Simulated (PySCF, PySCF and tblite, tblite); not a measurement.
# 1,4-benzenedithiol (C6H6S2): a path driven as rotation about a bond, and NMR exchange

Aim: the barrier and rate of rotation about a bond in 1,4-benzenedithiol (C6H6S2) (`Sc1ccc(S)cc1`), and what it does to NMR lines.

Computed with tblite 0.8.0 (tight binding) and PySCF 2.14.0 (DFT, with response routines of our own); each step states its level. Atoms count from 0 throughout.

## Step 1: The starting structure

14 atoms, charge 0, multiplicity 1; geometry from: force field or distance geometry start.

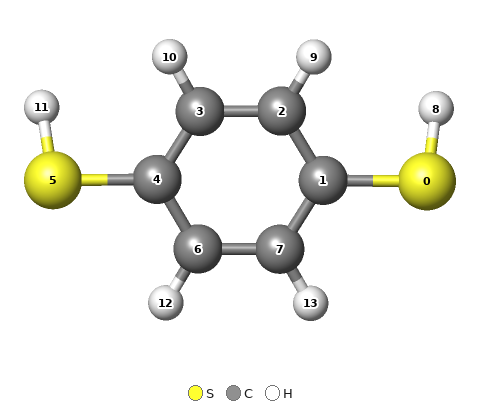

The starting geometry (sulfur yellow, carbon grey, hydrogen white), atoms numbered.

## Step 2: GFN2-xTB relaxation, start minimum

The job: settings as JSON, then the geometry in Å.

```
{"job": {"xc": "GFN2-xTB", "basis": "xTB", "kind": "relax"}, "charge": 0, "multiplicity": 1}
S     -1.615600    -0.135900    -2.949300
C     -0.398600    -0.145400    -1.674200
C     -0.348000    -1.185300    -0.719700
C      0.609300    -1.172800     0.279200
C      1.546600    -0.149000     0.371500
S      2.771300    -0.127800     1.647100
C      1.503000     0.893900    -0.573000
C      0.541600     0.894100    -1.575300
H     -1.648000    -1.460400    -3.156100
H     -1.086500    -1.992200    -0.753800
H      0.611500    -1.990600     1.013000
H      2.981700    -1.454100     1.691100
H      2.211000     1.711300    -0.509200
H      0.519900     1.706800    -2.298700
```

Command:

```console
> OMP_NUM_THREADS=1 python ens_run.py task.json out
```

One launch serves the whole session.

Log:

```text
step      E/eV     max force
  0    -608.85547    1.302
  1    -608.88939    0.417
  2    -608.90070    0.258
  3    -608.90677    0.230
  4    -608.91093    0.158
  5    -608.91436    0.128
  6    -608.91705    0.169
  7    -608.92171    0.233
  8    -608.92671    0.219
  9    -608.93020    0.129
 10    -608.93216    0.125
 11    -608.93410    0.143
 12    -608.93790    0.226
 13    -608.94476    0.348
 14    -608.95226    0.401
 15    -608.95897    0.268
 16    -608.96457    0.227
 17    -608.96847    0.263
 18    -608.97168    0.237
 19    -608.97447    0.121
 20    -608.97626    0.099
 21    -608.97757    0.138
 22    -608.98010    0.181
 23    -608.98210    0.155
 24    -608.98342    0.099
 25    -608.98455    0.100
 26    -608.98603    0.143
 27    -608.98785    0.177
 28    -608.98962    0.124
 29    -608.99095    0.081
 30    -608.99174    0.100
 31    -608.99369    0.129
 32    -608.99575    0.152
 33    -608.99765    0.112
 34    -608.99876    0.075
 35    -608.99967    0.078
 36    -609.00091    0.111
 37    -609.00232    0.121
 38    -609.00322    0.069
 39    -609.00354    0.033
 40    -609.00367    0.024
 41    -609.00378    0.025
 42    -609.00388    0.020
 43    -609.00394    0.020
 44    -609.00399    0.021
 45    -609.00403    0.017
 46    -609.00409    0.020
 47    -609.00416    0.020
 48    -609.00422    0.019
 49    -609.00427    0.019
 50    -609.00430    0.013
 51    -609.00432    0.007
 52    -609.00432    0.005
 53    -609.00433    0.005
 54    -609.00433    0.004
 55    -609.00433    0.003
```

Relaxing gained 0.149 eV and moved the atoms by 0.27 Å on average (rms).

## Step 3: Relaxed scan, rotation

The job: settings as JSON, then the geometry in Å.

```
{"job": {"xc": "GFN2-xTB", "basis": "xTB", "coordinate": [["t", [2, 1, 0, 8], 0.5], ["t", [7, 1, 0, 8], 0.5]], "kind": "drive"}, "charge": 0, "multiplicity": 1}
S     -1.516753    -0.129847    -3.009744
C     -0.314477    -0.175510    -1.714956
C     -0.227558    -1.245737    -0.835250
C      0.726174    -1.244042     0.164554
C      1.599491    -0.172564     0.290704
S      2.836228    -0.123203     1.552255
C      1.512487     0.899509    -0.591309
C      0.560627     0.898308    -1.588204
H     -2.074268    -1.306422    -2.728271
H     -0.902585    -2.084678    -0.925273
H      0.785673    -2.081556     0.844612
H      2.531056    -1.299661     2.097461
H      2.193727     1.730064    -0.489700
H      0.489358     1.727976    -2.274470
```

Log:

```text
point  coordinate     E/eV
  0    104.800     -608.99454
  1    119.700     -608.97155
  2    134.700     -608.93819
  3    149.700     -608.90590
  4    164.800     -608.88128
  5    180.000     -608.87305
  6    195.100     -608.88352
  7    210.200     -608.90906
  8    225.300     -608.94276
  9    240.200     -608.97483
 10    255.100     -608.99923
 11    270.000     -609.00819
```

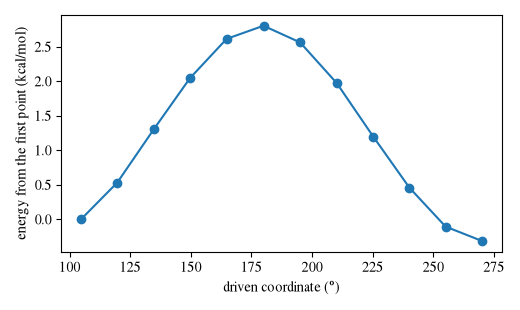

Energy along the scan.

## Step 4: Nudged elastic band, leg 1

Changed since step 3:

```diff
@@ -1,2 +1,2 @@
-{"job": {"xc": "GFN2-xTB", "basis": "xTB", "coordinate": [["t", [2, 1, 0, 8], 0.5], ["t", [7, 1, 0, 8], 0.5]], "kind": "drive"}, "charge": 0, "multiplicity": 1}
+{"job": {"xc": "GFN2-xTB", "basis": "xTB", "kind": "neb"}, "charge": 0, "multiplicity": 1}
 S     -1.516753    -0.129847    -3.009744
```

Log:

```text
image   E - E0 / eV
  0       0.0000
  1       0.0355
  2       0.1029
  3       0.1306
  4       0.0826
  5       0.0177
  6      -0.0047
```

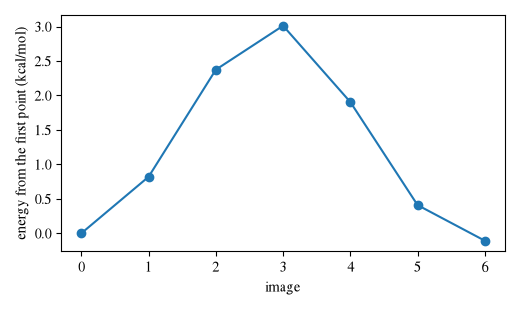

Energy along the band.

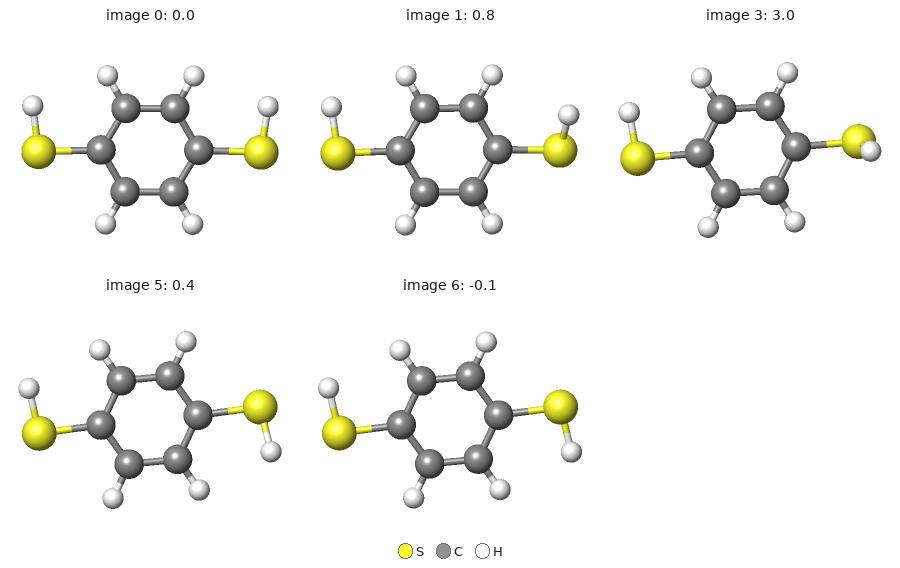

Images along the band, with energies in kcal/mol.

## Step 5: Saddle search, leg 1

The job: settings as JSON, then the geometry in Å.

```
{"job": {"xc": "GFN2-xTB", "basis": "xTB", "kind": "saddle"}, "charge": 0, "multiplicity": 1}
S     -1.945925    -0.265067    -2.489806
C     -0.816600    -0.066353    -1.108969
C     -0.654133    -1.115318    -0.220019
C      0.238165    -1.002108     0.827653
C      0.978517     0.163997     0.978099
S      2.145312     0.346130     2.290285
C      0.815771     1.214359     0.081418
C     -0.080298     1.099553    -0.963003
H     -2.986039     0.318686    -1.895088
H     -1.223600    -2.021916    -0.355686
H      0.359469    -1.821761     1.520749
H      1.978054    -0.876185     2.794142
H      1.400408     2.113513     0.201728
H     -0.209101     1.912469    -1.661504
```

Log:

```text
step      E/eV     max force
  0    -608.87376   0.0426
  1    -608.87404   0.1094
  2    -608.87415   0.0317
  3    -608.87427   0.0497
  4    -608.87431   0.0246
  5    -608.87431   0.0037
lowest wavenumbers (cm-1): -210.3 89.2 195.3 222.8 267.9 307.8
```

Point group C1; 1 imaginary mode, 210i cm⁻¹, carried by H8. Steps downhill from it reached both ends.

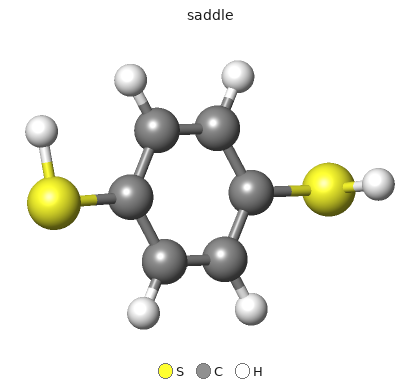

The saddle point.

## Step 6: Shieldings, start: B3LYP/pcSseg-1

The job: settings as JSON, then the geometry in Å.

```
{"job": {"kind": "nmr", "xc": "B3LYP", "basis": "pcSseg-1", "pop": false}, "charge": 0, "multiplicity": 1}
S     -1.516753    -0.129847    -3.009744
C     -0.314477    -0.175510    -1.714956
C     -0.227558    -1.245737    -0.835250
C      0.726174    -1.244042     0.164554
C      1.599491    -0.172564     0.290704
S      2.836228    -0.123203     1.552255
C      1.512487     0.899509    -0.591309
C      0.560627     0.898308    -1.588204
H     -2.074268    -1.306422    -2.728271
H     -0.902585    -2.084678    -0.925273
H      0.785673    -2.081556     0.844612
H      2.531056    -1.299661     2.097461
H      2.193727     1.730064    -0.489700
H      0.489358     1.727976    -2.274470
```

Log:

```text
coarse grid: 13488 points
cycle   1  E = -1028.5019807589  dE =  1.355e+00  |g| = 3.726e-01  |ddm| = 3.968e+00
cycle   2  E = -1028.4967989282  dE =  5.182e-03  |g| = 4.111e-01  |ddm| = 1.050e+00
cycle   3  E = -1028.5416344047  dE = -4.484e-02  |g| = 6.141e-02  |ddm| = 5.112e-01
cycle   4  E = -1028.5425401222  dE = -9.057e-04  |g| = 2.928e-02  |ddm| = 1.149e-01
cycle   5  E = -1028.5427233867  dE = -1.833e-04  |g| = 1.040e-02  |ddm| = 3.566e-02
cycle   6  E = -1028.5427514289  dE = -2.804e-05  |g| = 3.436e-03  |ddm| = 1.534e-02
cycle   7  E = -1028.5427544908  dE = -3.062e-06  |g| = 6.521e-04  |ddm| = 4.600e-03
final grid: 122976 points
cycle   8  E = -1028.6040925830  dE = -2.420e-05  |g| = 4.685e-03  |ddm| = 4.483e-02
cycle   9  E = -1028.6040887112  dE =  3.872e-06  |g| = 5.931e-03  |ddm| = 1.169e-02
cycle  10  E = -1028.6040981820  dE = -9.471e-06  |g| = 6.475e-04  |ddm| = 7.254e-03
cycle  11  E = -1028.6040982874  dE = -1.054e-07  |g| = 1.607e-04  |ddm| = 9.809e-04
cycle  12  E = -1028.6040982920  dE = -4.628e-09  |g| = 8.002e-05  |ddm| = 2.169e-04
cycle  13  E = -1028.6040982937  dE = -1.671e-09  |g| = 1.890e-05  |ddm| = 1.064e-04
cycle  14  E = -1028.6040982937  dE = -8.117e-11  |g| = 8.667e-06  |ddm| = 2.991e-05
converged SCF energy = -1028.6040982937

GIAO shielding tensors (ppm)
atom      isotropic    diamagn.    paramagn.     s11        s22        s33       span
  0 S      481.525    1054.241    -572.716    291.531    362.185    790.859    499.328
  1 C       42.496     261.748    -219.252    -49.905     27.354    150.040    199.944
  2 C       48.758     253.135    -204.377    -52.624     56.224    142.673    195.297
  3 C       48.760     253.137    -204.377    -52.619     56.230    142.668    195.287
  4 C       42.518     261.726    -219.208    -49.893     27.381    150.065    199.958
  5 S      481.557    1054.486    -572.929    291.734    362.088    790.849    499.115
  6 C       51.326     250.649    -199.323    -53.299     44.075    163.201    216.501
  7 C       51.312     250.646    -199.334    -53.331     44.088    163.179    216.510
  8 H       28.552      29.755      -1.202     21.659     28.106     35.892     14.233
  9 H       24.932      33.513      -8.581     20.797     24.233     29.765      8.969
 10 H       24.933      33.529      -8.596     20.798     24.233     29.769      8.971
 11 H       28.552      29.919      -1.367     21.659     28.105     35.891     14.232
 12 H       24.763      31.015      -6.252     20.753     24.122     29.414      8.661
 13 H       24.761      30.931      -6.170     20.751     24.119     29.412      8.661
```

Wall time 41 s (1 thread of Intel Xeon at 2.70GHz, shared host); peak memory 0.77 GiB.

In short: HOMO -5.78 eV, LUMO -0.74 eV; dipole 1.78 D.

## Step 7: Shieldings, saddle of leg 1: B3LYP/pcSseg-1

The job: settings as JSON, then the geometry in Å.

```
{"job": {"kind": "nmr", "xc": "B3LYP", "basis": "pcSseg-1", "pop": false}, "charge": 0, "multiplicity": 1}
S     -1.955738    -0.216171    -2.492137
C     -0.810733    -0.059874    -1.117815
C     -0.651247    -1.115035    -0.235019
C      0.243246    -1.007324     0.812880
C      0.983565     0.157557     0.970792
S      2.137433     0.351037     2.292756
C      0.828509     1.210266     0.075084
C     -0.065859     1.099656    -0.970709
H     -3.011871     0.260818    -1.833160
H     -1.226330    -2.018578    -0.367952
H      0.364406    -1.830354     1.502339
H      1.940608    -0.850722     2.832987
H      1.412223     2.108921     0.202845
H     -0.188212     1.909802    -1.672892
```

Log:

```text
coarse grid: 13488 points
cycle   1  E = -1028.5038848413  dE =  1.331e+00  |g| = 3.620e-01  |ddm| = 3.962e+00
cycle   2  E = -1028.5021821591  dE =  1.703e-03  |g| = 3.873e-01  |ddm| = 1.008e+00
cycle   3  E = -1028.5415790642  dE = -3.940e-02  |g| = 6.004e-02  |ddm| = 4.951e-01
cycle   4  E = -1028.5423417781  dE = -7.627e-04  |g| = 3.335e-02  |ddm| = 1.239e-01
cycle   5  E = -1028.5425824814  dE = -2.407e-04  |g| = 1.327e-02  |ddm| = 4.576e-02
cycle   6  E = -1028.5426291009  dE = -4.662e-05  |g| = 3.044e-03  |ddm| = 1.782e-02
cycle   7  E = -1028.5426311650  dE = -2.064e-06  |g| = 7.886e-04  |ddm| = 3.679e-03
final grid: 122976 points
cycle   8  E = -1028.6040523497  dE = -2.400e-05  |g| = 4.829e-03  |ddm| = 4.329e-02
cycle   9  E = -1028.6040474343  dE =  4.915e-06  |g| = 6.337e-03  |ddm| = 1.301e-02
cycle  10  E = -1028.6040581796  dE = -1.075e-05  |g| = 9.875e-04  |ddm| = 8.472e-03
cycle  11  E = -1028.6040584265  dE = -2.470e-07  |g| = 3.030e-04  |ddm| = 1.400e-03
cycle  12  E = -1028.6040584507  dE = -2.417e-08  |g| = 8.007e-05  |ddm| = 4.188e-04
cycle  13  E = -1028.6040584521  dE = -1.389e-09  |g| = 2.770e-05  |ddm| = 1.047e-04
cycle  14  E = -1028.6040584523  dE = -1.605e-10  |g| = 1.221e-05  |ddm| = 4.095e-05
converged SCF energy = -1028.6040584523

GIAO shielding tensors (ppm)
atom      isotropic    diamagn.    paramagn.     s11        s22        s33       span
  0 S      518.652    1054.408    -535.756    311.038    460.495    784.422    473.384
  1 C       51.461     260.570    -209.109    -49.922     52.812    151.494    201.416
  2 C       37.511     251.497    -213.986    -67.671     35.631    144.574    212.245
  3 C       49.139     253.282    -204.143    -51.526     56.394    142.549    194.076
  4 C       35.348     261.835    -226.486    -58.618     14.616    150.047    208.666
  5 S      476.683    1054.423    -577.740    287.074    361.042    781.932    494.858
  6 C       51.587     251.504    -199.917    -52.206     45.345    161.623    213.829
  7 C       37.975     250.815    -212.840    -67.372     34.534    146.764    214.136
  8 H       28.517      28.813      -0.296     21.833     26.281     37.438     15.605
  9 H       24.200      31.919      -7.720     20.168     23.317     29.114      8.946
 10 H       24.773      33.358      -8.585     20.475     24.132     29.711      9.237
 11 H       28.387      29.846      -1.459     21.401     27.919     35.840     14.439
 12 H       24.692      31.392      -6.700     20.500     23.985     29.590      9.090
 13 H       24.106      31.539      -7.433     20.110     23.344     28.864      8.754
```

It took 43 s on 1 thread of Intel Xeon at 2.70GHz, shared host; peak memory 0.85 GiB.

This run: HOMO -6.34 eV, LUMO -0.87 eV; dipole 1.53 D.

## Step 8: Shieldings, end: B3LYP/pcSseg-1

The job: settings as JSON, then the geometry in Å.

```
{"job": {"kind": "nmr", "xc": "B3LYP", "basis": "pcSseg-1", "pop": false}, "charge": 0, "multiplicity": 1}
S     -1.639930    -0.705333    -2.859866
C     -0.386661    -0.471358    -1.635935
C     -0.088673    -1.530297    -0.786511
C      0.881568    -1.390481     0.184793
C      1.562971    -0.186847     0.314597
S      2.812316     0.048822     1.542391
C      1.266072     0.871588    -0.535916
C      0.296230     0.731517    -1.507585
H     -1.566122     0.520513    -3.374986
H     -0.621142    -2.463211    -0.890235
H      1.105762    -2.219735     0.839940
H      2.729317    -1.172923     2.065843
H      1.798751     1.804442    -0.432659
H      0.073107     1.559868    -2.164174
```

Log:

```text
coarse grid: 13488 points
cycle   1  E = -1028.5019296788  dE =  1.356e+00  |g| = 3.719e-01  |ddm| = 3.969e+00
cycle   2  E = -1028.4974999295  dE =  4.430e-03  |g| = 4.081e-01  |ddm| = 1.046e+00
cycle   3  E = -1028.5415066851  dE = -4.401e-02  |g| = 5.770e-02  |ddm| = 4.980e-01
cycle   4  E = -1028.5423501696  dE = -8.435e-04  |g| = 2.452e-02  |ddm| = 1.131e-01
cycle   5  E = -1028.5424853568  dE = -1.352e-04  |g| = 4.256e-03  |ddm| = 3.050e-02
cycle   6  E = -1028.5424876213  dE = -2.264e-06  |g| = 2.784e-03  |ddm| = 6.445e-03
final grid: 122976 points
cycle   7  E = -1028.6040995874  dE = -2.508e-05  |g| = 5.918e-03  |ddm| = 4.736e-02
cycle   8  E = -1028.6040925261  dE =  7.061e-06  |g| = 8.018e-03  |ddm| = 1.178e-02
cycle   9  E = -1028.6041079019  dE = -1.538e-05  |g| = 5.857e-04  |ddm| = 7.055e-03
cycle  10  E = -1028.6041079803  dE = -7.845e-08  |g| = 1.839e-04  |ddm| = 8.436e-04
cycle  11  E = -1028.6041079875  dE = -7.195e-09  |g| = 8.667e-05  |ddm| = 3.065e-04
cycle  12  E = -1028.6041079894  dE = -1.885e-09  |g| = 2.493e-05  |ddm| = 1.120e-04
cycle  13  E = -1028.6041079896  dE = -1.421e-10  |g| = 1.054e-05  |ddm| = 3.833e-05
converged SCF energy = -1028.6041079896

GIAO shielding tensors (ppm)
atom      isotropic    diamagn.    paramagn.     s11        s22        s33       span
  0 S      481.961    1054.273    -572.312    289.582    363.488    792.813    503.231
  1 C       42.539     261.768    -219.228    -49.894     27.384    150.128    200.022
  2 C       51.101     251.345    -200.244    -53.395     45.242    161.455    214.851
  3 C       48.947     252.460    -203.513    -52.601     55.025    144.417    197.018
  4 C       42.533     261.734    -219.201    -49.874     27.360    150.115    199.989
  5 S      481.894    1054.563    -572.670    289.452    363.467    792.762    503.310
  6 C       51.108     251.410    -200.302    -53.372     45.229    161.468    214.839
  7 C       48.954     252.526    -203.572    -52.596     55.035    144.421    197.017
  8 H       28.541      29.761      -1.219     21.637     28.001     35.986     14.349
  9 H       24.856      31.394      -6.538     20.826     24.107     29.635      8.809
 10 H       24.838      33.003      -8.165     20.721     24.265     29.529      8.808
 11 H       28.541      29.956      -1.415     21.637     28.000     35.984     14.347
 12 H       24.856      31.530      -6.674     20.826     24.109     29.633      8.806
 13 H       24.839      33.026      -8.187     20.722     24.265     29.531      8.809
```

It took 52 s on 1 thread of Intel Xeon at 2.70GHz, shared host; peak memory 0.85 GiB.

In short: HOMO -5.78 eV, LUMO -0.74 eV; dipole 0.01 D.

## Step 9: Kinetics and line shapes

The job: settings as JSON, then the geometry in Å.

```
{"job": {"smiles": "Sc1ccc(S)cc1", "charge": 0, "mult": 1, "motion": "rotation", "what": "aryl ether", "atoms": [1, 0], "drives": [{"terms": [["t", [2, 1, 0, 8], 0.5], ["t", [7, 1, 0, 8], 0.5]], "by": 180, "n": 12}], "study": "path", "level": {"kind": "nmr", "xc": "B3LYP", "basis": "pcSseg-1"}, "fields": [270, 700, 800], "first": 2, "seed": 12, "kind": "path"}, "charge": 0, "multiplicity": 1}
S     -1.516753    -0.129847    -3.009744
C     -0.314477    -0.175510    -1.714956
C     -0.227558    -1.245737    -0.835250
C      0.726174    -1.244042     0.164554
C      1.599491    -0.172564     0.290704
S      2.836228    -0.123203     1.552255
C      1.512487     0.899509    -0.591309
C      0.560627     0.898308    -1.588204
H     -2.074268    -1.306422    -2.728271
H     -0.902585    -2.084678    -0.925273
H      0.785673    -2.081556     0.844612
H      2.531056    -1.299661     2.097461
H      2.193727     1.730064    -0.489700
H      0.489358     1.727976    -2.274470
```

Log:

```text
stationary points (kcal/mol above the start)
  n  kind          group   xTB      DFT    lowest mode
  0  minimum      C2v      0.00     0.00      91.2
  1  saddle       C1       3.00     0.08    -210.3
  2  minimum      C2h     -0.11    -0.01      91.1

GFN2-xTB energies: T/K, barrier G, reaction G (kcal/mol), k forward, k back (1/s)
 150.00     2.66    -0.09   1.68e+09   1.22e+09
 200.00     2.71    -0.09   1.81e+10   1.43e+10
 250.00     2.79    -0.09   7.61e+10    6.3e+10
 298.15     2.88    -0.09   1.94e+11   1.66e+11
 350.00     2.99    -0.09   3.98e+11   3.49e+11
 400.00     3.10    -0.09   6.71e+11   5.98e+11
 500.00     3.37    -0.09    1.4e+12   1.28e+12

B3LYP/pcSseg-1 + D3(BJ) energies: T/K, barrier G, reaction G (kcal/mol), k forward, k back (1/s)
 150.00    -0.26     0.01   3.02e+13    3.1e+13
 200.00    -0.21     0.01   2.81e+13   2.87e+13
 250.00    -0.13     0.01   2.72e+13   2.77e+13
 298.15    -0.04     0.01   2.68e+13   2.72e+13
 350.00     0.07     0.01   2.66e+13   2.69e+13
 400.00     0.18     0.01   2.65e+13   2.68e+13
 500.00     0.45     0.01   2.64e+13   2.67e+13
```

Barriers by level (kcal/mol; entropies in cal/(mol K)). Zero-point and thermal terms come from xTB in every row. ΔG‡ leaves symmetry out; the rate counts equivalent paths (a factor of 4); effective ΔG‡, where given, is the barrier that would give that rate by Eyring's equation alone:

```csv
level,ΔE‡,with zero-point,ΔH‡,ΔS‡,ΔG‡ (298 K),ΔE of reaction,k at 298 K (1/s),effective ΔG‡
GFN2-xTB,3.00,2.61,2.28,-2.0,2.88,-0.11,1.9e+11,2.06
B3LYP/pcSseg-1 + D3(BJ),0.08,-0.31,-0.64,-2.0,-0.04,-0.01,–,–
```

Where the barrier is not positive, the rates in the log have no meaning.

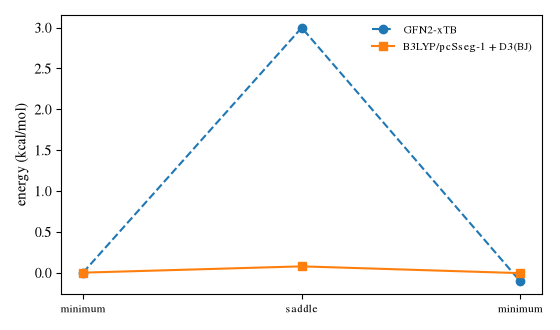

The xTB stationary points, at both levels.

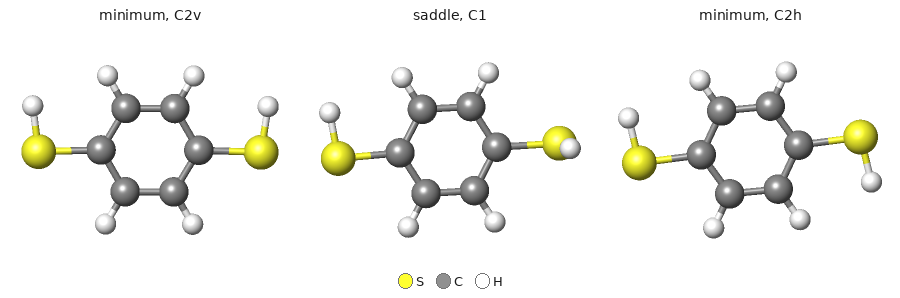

The stationary points in order.

[end of part 1 of 2]
